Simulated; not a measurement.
**ZnO4: from a guess to a relaxed structure**

Aim: relax a trial structure of ZnO4 and see where it ends.

Computed with an electronic-structure code (DFT PBE, scalar-relativistic, plane waves, PAW, unless a step's input says otherwise).

**1. The structure to begin with**

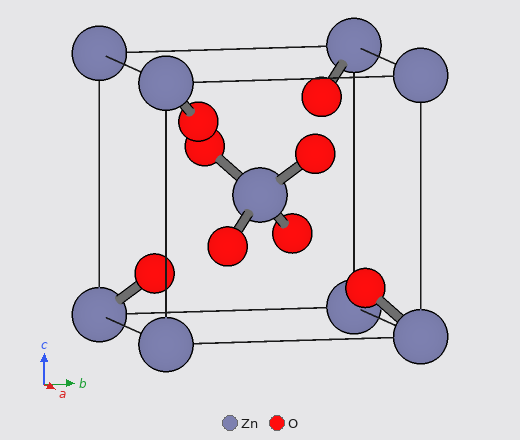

The starting structure, seen slightly off an axis (zinc blue, oxygen red). Atoms on the faces are drawn again on the opposite ones. The cell drawn here is the conventional one.

Structure file:

```xyz
5
Lattice="-2.5395 2.5395 2.5395 2.5395 -2.5395 2.5395 2.5395 2.5395 -2.5395" Properties=species:S:1:pos:R:3 pbc="T T T"
Zn    0.0000    0.0000    0.0000
O     0.8736    0.8736    0.8736
O    -1.6659    1.6659    1.6659
O     1.6659    1.6659   -1.6659
O     1.6659   -1.6659    1.6659
```

Recipe of the guess: species swapped into a database cell of SiF4 (I-43m, No. 217), with Zn on the Si sites and O on the F sites. Lengths come from tabulated atomic sizes and are only a guess.

**2. The guess as it stands, on a coarse mesh**

input.yaml

```yaml
crystal:
  lattice:
    - [-2.53949359, 2.53949359, 2.53949359]
    - [2.53949359, -2.53949359, 2.53949359]
    - [2.53949359, 2.53949359, -2.53949359]
  atoms:
    - { symbol: Zn, position: [0.0, 0.0, 0.0] }
    - { symbol: O, position: [0.34400001, 0.34400001, 0.34400001] }
    - { symbol: O, position: [0.65599999, 0.0, 0.0] }
    - { symbol: O, position: [0.0, 0.0, 0.65599999] }
    - { symbol: O, position: [0.0, 0.65599999, 0.0] }
basis:
  ecutwfc: 420
kpoints:
  mp_grid: { grid: [6, 6, 6] }
hamiltonian:
  xc: pbe
scf:
  occupations: { method: gaussian, width: 0.1 }
  lower_state_search: "off"
output:
  forces: true
  stress: true
  eigenvalues: true
```

Launch:

```
dft run input.yaml --threads 1 --pin off --max-ram 2560MiB --backend cpu --events-out ev --progress --plain --runs-dir out
```

Output, shortened:

```text
Warning: RAYON_NUM_THREADS=1 ignored (pool sized by the plan → 1); use --threads N
[...]
Pseudopotentials: kind: paw
Pseudopotential: Zn, paw, valence charge 12, recommended cutoff 420 eV (normal), Zn.paw
Pseudopotential: O, paw, valence charge 6, recommended cutoff 420 eV (normal), O.paw
Functional definition: PBE
[...]
Crystal: 5 atoms, lattice volume = 65.509 Å³
Basis set: ecut = 420 eV, 1289 PW (Γ), exchange–correlation on 60×60×60 points (8 copies of the dense FFT grid, shifted against one another)
Bands: 23, of which v1, the nominal top of the filled ones, is band 18 counted from 1 (17 counted from 0)
Symmetry: 24 space group operations
Space group: I-43m (ITA 217), of the structure as read, at distance tolerance 4.0e-5 Å
[...]
SCF converged after 9 iterations
Free energy (F): -5566.322031 eV
[...]
E sigma→0 (E₀):  -5566.299125 eV
Entropy (-TS):   -0.045812 eV (-9.162 meV/atom)
Fermi energy:    1.324506 eV
[...]
--- Forces (eV/Å), atoms counted from 1 ---
  atom   1  Zn     0.00000000     0.00000000    -0.00000000
  atom   2  O      6.24612829     6.24612829     6.24612829
  atom   3  O      6.24612829    -6.24612829    -6.24612829
  atom   4  O     -6.24612829    -6.24612829     6.24612829
  atom   5  O     -6.24612829     6.24612829    -6.24612829
[...]
--- Stress (GPa, compression-positive) ---
       53.226314       0.000000      -0.000000
       -0.000000      53.226314      -0.000000
       -0.000000       0.000000      53.226314
  P = ⅓ Tr σ = 53.2263 GPa (532.263 kbar)
--- Band table (eV; the first three rows and the last of 16) ---
[... band rows left out ...]
[...]
```

It took 6.2 s on 1 thread of AMD EPYC (Zen 3), shared host; peak memory 0.34 GiB.

From the probe: pressure 53.2 GPa, largest force 10.82 eV/Å, gap on this mesh none (metal). A guess like this is first relaxed loosely on the coarse mesh.

**3. Spin check on a coarse mesh**

input.yaml

```yaml
crystal:
  lattice:
    - [-2.53949359, 2.53949359, 2.53949359]
    - [2.53949359, -2.53949359, 2.53949359]
    - [2.53949359, 2.53949359, -2.53949359]
  atoms:
    - { symbol: Zn, position: [0.0, 0.0, 0.0] }
    - { symbol: O, position: [0.34400001, 0.34400001, 0.34400001], spin: 1.0 }
    - { symbol: O, position: [0.65599999, 0.0, 0.0], spin: 1.0 }
    - { symbol: O, position: [0.0, 0.0, 0.65599999], spin: 1.0 }
    - { symbol: O, position: [0.0, 0.65599999, 0.0], spin: 1.0 }
basis:
  ecutwfc: 420
kpoints:
  mp_grid: { grid: [6, 6, 6] }
hamiltonian:
  xc: pbe
scf:
  occupations: { method: gaussian, width: 0.1 }
  lower_state_search: "off"
output:
  forces: true
  stress: true
  eigenvalues: true
  populations: true
magnetization:
  spin_polarized: true
```

Launch:

```
dft run input.yaml --threads 1 --pin off --max-ram 2560MiB --backend cpu --events-out ev --progress --plain --runs-dir out
```

Output:

```text
Warning: RAYON_NUM_THREADS=1 ignored (pool sized by the plan → 1); use --threads N
Engine: dft, x86_64-unknown-linux-gnu
[... 4 set-up lines as earlier in the session ...]
  parameter kappa = 0.804
  parameter beta = 0.06672455060314922
  exchange = pbe_x(kappa = kappa, mu = beta*pi^2/3)
  correlation = pbe_c(beta = beta)
Crystal: 5 atoms, lattice volume = 65.509 Å³
Basis set: ecut = 420 eV, 1289 PW (Γ), exchange–correlation on 60×60×60 points (8 copies of the dense FFT grid, shifted against one another)
Bands: 25, of which v1, the nominal top of the filled ones, is band 18 counted from 1 (17 counted from 0)
[... 2 set-up lines as earlier in the session ...]
Magnetic group: BNS 217.78 (UNI 1580), of the structure as read, at distance tolerance 4.0e-5 Å
k-points: 16 of 216 (time reversal used)
Non-local potential: Zn, projectors of the file, l = 0: 2, l = 1: 2, l = 2: 3, l = 3: 1
Non-local potential: O, projectors of the file, l = 0: 2, l = 1: 2, l = 2: 1
PAW form: soft (Blöchl's): semilocal exchange-correlation on the pseudo side does not see the compensation charge
PAW one-centre angular grid: Zn, 590 points (default); XC on 64 Gauss nodes
PAW one-centre angular grid: O, 110 points (default); XC on 64 Gauss nodes
Initial density: superposition of atomic densities (chi_scale 0.1, normalization cell, long waves kept (reshape's long-wave potential 0.02 eV rms))
Starting moments: Σ|m| = 4 μB on 4 of 5 sites
Initial wavefunctions: pseudopotential atomic-orbital guess
Functional: x = pbe(κ = 0.804, μ = 0.2195149727645171), c = pbe(β = 0.06672455060314922)
SCF iter   1: F=—  HF=-5566.969778 eV  |F-HF|=—  |Δ(HF+E_count)|=         —  Δρ=9.36e-2 (↑3.82e-2 ↓9.36e-2)  dr2=6.33e0  dr2_m=7.56e-1  M=2.495 μB ∫|m|=2.520 μB  β_m=0.30  ethr=3.10e-3  ⟨swp⟩=6.1  Hψ=3635  notcnv=0
preconditioner: auto → Kerker (q_TF=auto, 2.469 Å⁻¹)  [metal: Δε(μ)=0.025 eV  Ē_g=15.258 eV  σ=0.100 eV  W_gap=0.14  n_scr=12 (ndim 8)  ℏωp=27.5 eV  f_vac=0.141  D(μ)=7.58/eV (n_scr^D=86)]
spin=Collinear: Kerker preconditioning applied to the charge; magnetization (m = ρ↑ − ρ↓) channel mixes plain (no charge-response kernel on spin).
SCF iter   2: F=—  HF=-5566.556549 eV  |F-HF|=—  |Δ(HF+E_count)|=   4.13e-1  Δρ=2.70e-2 (↑2.70e-2 ↓1.76e-2)  dr2=2.05e-1  dr2_m=2.28e-1  M=3.687 μB ∫|m|=3.699 μB  β_m=1.00  ethr=3.10e-3  ⟨swp⟩=2.4  Hψ=1705  notcnv=0  defer=36
preconditioner: auto → none  [metal: Δε(μ)=0.004 eV  Ē_g=15.556 eV  σ=0.100 eV  W_gap=0.02  n_scr=12 (ndim 8)  ℏωp=27.5 eV  f_vac=0.151  D(μ)=8.35/eV (n_scr^D=134)]
SCF iter   3: F=—  HF=-5566.406577 eV  |F-HF|=—  |Δ(HF+E_count)|=   1.50e-1  Δρ=2.12e-2 (↑1.39e-2 ↓2.12e-2)  dr2=4.14e-1  dr2_m=3.64e-2  M=3.301 μB ∫|m|=3.329 μB  β_m=0.30  ethr=5.71e-4  ⟨swp⟩=2.2  Hψ=1709  notcnv=0  defer=41
SCF iter   4: F=—  HF=-5566.393762 eV  |F-HF|=—  |Δ(HF+E_count)|=   1.28e-2  Δρ=1.02e-2 (↑7.19e-3 ↓1.02e-2)  dr2=9.27e-2  dr2_m=1.31e-2  M=3.355 μB ∫|m|=3.381 μB  β_m=1.00  ethr=5.71e-4  ⟨swp⟩=2.1  Hψ=995  notcnv=0  defer=41
SCF iter   5: F=—  HF=-5566.395380 eV  |F-HF|=—  |Δ(HF+E_count)|=   1.62e-3  Δρ=4.61e-3 (↑2.45e-3 ↓4.61e-3)  dr2=1.36e-2  dr2_m=2.05e-3  M=3.428 μB ∫|m|=3.455 μB  β_m=1.00  ethr=2.57e-4  ⟨swp⟩=2.7  Hψ=1405  notcnv=0  defer=41
SCF iter   6: F=—  HF=-5566.404179 eV  |F-HF|=—  |Δ(HF+E_count)|=   8.80e-3  Δρ=3.84e-3 (↑3.84e-3 ↓2.77e-3)  dr2=9.49e-3  dr2_m=2.86e-3  M=3.522 μB ∫|m|=3.548 μB  β_m=1.00  ethr=3.78e-5  ⟨swp⟩=2.0  Hψ=1075  notcnv=0  defer=39
SCF iter   7: F=—  HF=-5566.407366 eV  |F-HF|=—  |Δ(HF+E_count)|=   3.19e-3  Δρ=3.96e-3 (↑3.96e-3 ↓3.10e-3)  dr2=1.06e-2  dr2_m=3.14e-3  M=3.620 μB ∫|m|=3.647 μB  β_m=1.00  ethr=2.64e-5  ⟨swp⟩=1.0  Hψ=761  notcnv=0  defer=39
SCF iter   8: F=—  HF=-5566.411555 eV  |F-HF|=—  |Δ(HF+E_count)|=   4.19e-3  Δρ=5.22e-3 (↑5.22e-3 ↓4.42e-3)  dr2=2.03e-2  dr2_m=5.21e-3  M=3.751 μB ∫|m|=3.778 μB  β_m=1.00  ethr=2.64e-5  ⟨swp⟩=1.0  Hψ=761  notcnv=0  defer=39
SCF iter   9: F=—  HF=-5566.414209 eV  |F-HF|=—  |Δ(HF+E_count)|=   2.65e-3  Δρ=4.97e-3 (↑4.97e-3 ↓3.99e-3)  dr2=1.66e-2  dr2_m=4.98e-3  M=3.873 μB ∫|m|=3.901 μB  β_m=1.00  ethr=2.64e-5  ⟨swp⟩=1.0  Hψ=761  notcnv=0  defer=39
SCF iter  10: F=—  HF=-5566.415788 eV  |F-HF|=—  |Δ(HF+E_count)|=   1.58e-3  Δρ=4.35e-3 (↑4.35e-3 ↓3.42e-3)  dr2=1.12e-2  dr2_m=4.08e-3  M=3.982 μB ∫|m|=4.010 μB  β_m=1.00  ethr=2.64e-5  ⟨swp⟩=1.0  Hψ=777  notcnv=0  defer=39
[... 7 lines left out ...]
spin-set hold released at iteration 16 (site moments' squared step at or under half its running peak, from the soft ceiling on): the magnetisation degrees of freedom join the quasi-Newton model from the next iteration; the mixer history was flushed
[... 40 lines left out ...]
SCF iter  57: F=—  HF=-5566.406111 eV  |F-HF|=—  |Δ(HF+E_count)|=   6.30e-4  Δρ=8.40e-4 (↑8.40e-4 ↓7.40e-4)  dr2=7.33e-5  dr2_m=3.37e-4  M=2.730 μB ∫|m|=2.753 μB  β_m=0.05  ethr=3.33e-8  ⟨swp⟩=3.2  Hψ=1807  notcnv=0  defer=34
SCF iter  58: F=—  HF=-5566.405555 eV  |F-HF|=—  |Δ(HF+E_count)|=   5.56e-4  Δρ=9.60e-4 (↑9.60e-4 ↓8.49e-4)  dr2=9.64e-5  dr2_m=4.42e-4  M=2.635 μB ∫|m|=2.657 μB  β_m=0.16  ethr=3.33e-8  ⟨swp⟩=3.2  Hψ=1743  notcnv=0  defer=34
SCF iter  59: F=—  HF=-5566.404652 eV  |F-HF|=—  |Δ(HF+E_count)|=   9.03e-4  Δρ=1.31e-3 (↑1.31e-3 ↓1.16e-3)  dr2=1.73e-4  dr2_m=8.33e-4  M=2.521 μB ∫|m|=2.542 μB  ethr=3.33e-8  ⟨swp⟩=5.1  Hψ=3975  notcnv=0
Mixer restart at iter 59: flushing history
iteration 59: the SCF's residuals had fallen too slowly under its mixing. It goes on by minimising its free energy, and can end on another state than longer mixing would; under `scf.algorithm: density_mixing` no SCF does so, but by `scf.convergence.dm_fallback`
SCF iter  60: F=—  HF=-5566.406048 eV  |F-HF|=—  |Δ(HF+E_count)|=   1.40e-3  Δρ=6.16e-4 (↑6.03e-4 ↓6.16e-4)  dr2=2.38e-4  dr2_m=1.43e-4  M=2.697 μB ∫|m|=2.720 μB  ethr=3.33e-8  ⟨swp⟩=4.0  Hψ=5182  notcnv=0
SCF iter  61: F=—  HF=-5566.506574 eV  |F-HF|=—  |Δ(HF+E_count)|=   1.01e-1  Δρ=5.64e-4 (↑1.68e-4 ↓5.64e-4)  dr2=1.13e-4  dr2_m=4.53e-5  M=5.996 μB ∫|m|=6.037 μB  ethr=3.33e-8  ⟨swp⟩=5.4  Hψ=4222  notcnv=0
SCF iter  62: F=—  HF=-5566.506590 eV  |F-HF|=—  |Δ(HF+E_count)|=   1.63e-5  Δρ=1.75e-4 (↑1.75e-4 ↓1.32e-4)  dr2=2.77e-5  dr2_m=4.76e-6  M=5.996 μB ∫|m|=6.038 μB  ethr=3.33e-8  ⟨swp⟩=3.3  Hψ=3284  notcnv=0
SCF iter  63: F=—  HF=-5566.506582 eV  |F-HF|=—  |Δ(HF+E_count)|=   8.17e-6  Δρ=4.66e-5 (↑1.34e-5 ↓4.66e-5)  dr2=1.19e-6  dr2_m=3.06e-7  M=5.996 μB ∫|m|=6.038 μB  ethr=3.33e-8  ⟨swp⟩=2.8  Hψ=2919  notcnv=0
SCF iter  64: F=-5566.506582 eV  HF=-5566.506582 eV  |F-HF|=3.80e-9  |Δ(HF+E_count)|=   1.47e-7  Δρ=2.28e-6 (↑1.97e-6 ↓2.28e-6)  dr2=5.83e-9  dr2_m=1.44e-9  M=5.996 μB ∫|m|=6.038 μB  ethr=2.78e-10  ⟨swp⟩=3.1  Hψ=2881  notcnv=0
SCF iter  65: F=-5566.506582 eV  HF=-5566.506582 eV  |F-HF|=3.80e-9  |Δ(HF+E_count)|=  2.73e-12  Δρ=2.28e-6 (↑1.97e-6 ↓2.28e-6)  dr2=5.83e-9  dr2_m=1.43e-9  M=5.996 μB ∫|m|=6.038 μB  ethr=1.62e-11  ⟨swp⟩=1.9  Hψ=2758  notcnv=0
SCF 1 converged in 65 iterations: F = -5566.506582 eV  dr2 = 5.83e-9
SCF converged after 65 iterations
Magnetization: 5.9964 μB (20.9982 up, 15.0018 down)
Absolute magnetization: 6.0525 μB (∫|ρ↑−ρ↓|, with the PAW one-centre terms)
Spin contamination: 0.0181 ħ² per cell (⟨S²⟩ above its minimum at these occupations)
Per-site moments (μB) at R_I (Å): [(0.6323200183896095, 0.624151698070926), (0.9724666766192659, 0.624151698070926), (0.9724666766192658, 0.624151698070926), (0.9724666766192658, 0.624151698070926), (0.9724666766192656, 0.624151698070926)]
Free energy (F): -5566.506582 eV
Harris-Foulkes:  -5566.506582 eV  (|F-HF|=3.80e-9)
Internal energy: -5566.488661 eV  (E = F + TS)
E sigma→0 (E₀):  -5566.497621 eV
Entropy (-TS):   -0.017921 eV (-3.584 meV/atom)
Fermi energy:    1.796184 eV
--- Per-component energies (eV) ---
  E_band       = -211.792472
  E_kinetic    = 828.354086
  E_local      = -4154.749804  (includes V_loc(G=0)·N_el)
  E_nonlocal   = 803.396235
  E_hartree    = 1620.725969
  E_xc         = -431.962316
  E_vxc        = -427.394090  (∫ρ·V_xc dr)
  E_paw        = -2439.804758  (= ΣΔE_a)
  E_vpaw       = -502.863885  (= ΣTr[D̂ρ^β])
  E_aug_tail   = 0.008866  (compensation charges beyond the density's cutoff)
  E_ewald      = -1792.456938
  E_smearing   = -0.017921  (= −TS)
  E_closure    = 0.000000  (closes the sum)
  Σ components = -5566.506582   (vs F -5566.506582, Δ=0.00e0)
--- Forces (eV/Å), atoms counted from 1 ---
  atom   1  Zn     0.00000000    -0.00000000     0.00000000
  atom   2  O      8.01716572     8.01716572     8.01716572
  atom   3  O      8.01716572    -8.01716572    -8.01716572
  atom   4  O     -8.01716572    -8.01716572     8.01716572
  atom   5  O     -8.01716572     8.01716572    -8.01716572
  max |Σ_I F_I| component: 0.00e0 eV/Å
--- Stress (GPa, compression-positive) ---
       68.620690       0.000000       0.000000
       -0.000000      68.620690       0.000000
        0.000000       0.000000      68.620690
  P = ⅓ Tr σ = 68.6207 GPa (686.207 kbar)
--- Band table (eV; the first three rows and the last of 32) ---
  k-point 0 ↑: bands = ["-18.5813", "-17.1174", "-17.1174", "-17.1174", "-7.5860", "-7.5860", "-7.1735", "-7.1735", "-7.1735", "-3.3316", "-3.0491", "-3.0491", "-3.0491", "-1.0676", "-1.0676", "-1.0676", "0.4637", "0.4637", "1.6495", "1.6495", "1.6495", "9.7709", "15.5516", "15.5516", "17.9383"]
  k-point 1 ↑: bands = ["-18.5021", "-17.1594", "-17.1432", "-17.1207", "-7.6052", "-7.6002", "-7.3720", "-7.2702", "-7.1697", "-3.6277", "-3.1097", "-2.8872", "-2.4059", "-1.0214", "-0.9406", "-0.8872", "0.3556", "0.3990", "1.4221", "1.6039", "1.6427", "10.2333", "15.2305", "15.4254", "17.4878"]
  k-point 2 ↑: bands = ["-18.3132", "-17.2830", "-17.1864", "-17.1275", "-7.7307", "-7.6426", "-7.6273", "-7.4421", "-7.1629", "-3.7355", "-3.2103", "-2.4756", "-1.7519", "-0.8790", "-0.6032", "-0.5355", "0.0989", "0.1776", "1.0578", "1.4743", "1.6102", "11.3747", "14.2197", "15.1462", "16.8427"]
  k-point 15 ↓: bands = ["-15.8284", "-15.3015", "-15.3015", "-15.3015", "-6.9644", "-6.9644", "-6.6578", "-6.6578", "-6.6578", "-2.2572", "0.4581", "0.4581", "0.4581", "0.5654", "0.5654", "2.6749", "2.6749", "2.6749", "2.8664", "2.8664", "2.8664", "15.3079", "15.3079", "15.9793", "15.9793"]
--- Löwdin populations: 5 sites ---
  site symbol       q [e]    m [muB]
     0     Zn      9.8125     0.5544
     1      O      6.4978     1.3632
     2      O      6.4978     1.3632
     3      O      6.4978     1.3632
     4      O      6.4978     1.3632
  spilling = 0.005457 (of n_electrons = 36.000000)
```

Run time: 1.8 min. Hardware: 1 thread of AMD EPYC (Zen 3), shared host.

The SCF converged, but the job hit its time limit in the analysis after it, so its record is incomplete and it isn't used below.

(Part 1 of 4 ends here.)
